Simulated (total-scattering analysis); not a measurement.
# Which pairs make the peaks of G(r)? The case of chloroform

Chloroform at 295 K, in a periodic box of 80 atoms; ab initio molecular dynamics, DFT, revPBE-D3(BJ), Gaussian and plane waves, DZVP-MOLOPT-SR basis, GTH potentials, 300 Ry, CSVR thermostat, no spin, fixed volume, run in CP2K. The density is 1.48 g/cm³. All curves are averages over 1.0 ps. That is long enough for bond lengths and angles, too short for slow changes of the network. It starts from the last frame of a classical run.

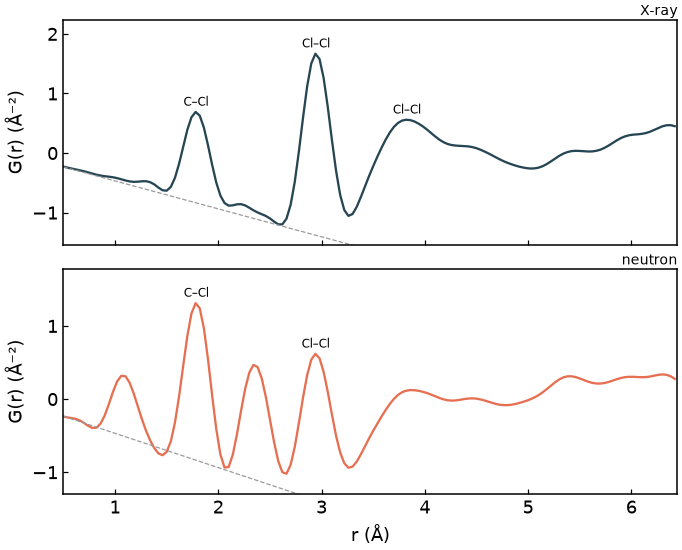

In the X-ray curve the peak at 1.78 Å comes mainly from C–Cl pairs, that at 2.95 Å from Cl–Cl pairs and that at 3.83 Å from Cl–Cl pairs. In the neutron curve the peak at 1.79 Å comes mainly from C–Cl pairs and that at 2.94 Å from Cl–Cl pairs. X-rays bring out Cl–Cl (77 % of their weight at Q = 0, 47 % for neutrons), neutrons Cl–H (22 % against 3 %). Hydrogen is taken as deuterium. At small r no two atoms meet, and G(r) follows −4πρ₀r (dashed) with ρ₀ = 0.0373 atoms per Å³. Measured curves are checked by that slope. The curves include the broadening of a measurement up to Q = 20 Å⁻¹ with a Lorch window.

Unless a measurement is named, the values are calculated.

Measured cost: 54 min on 8 MPI ranks of Arm Neoverse V2, shared host (CP2K, dynamics, revPBE-D3(BJ), HCCl3, 80 atoms, basis DZVP).
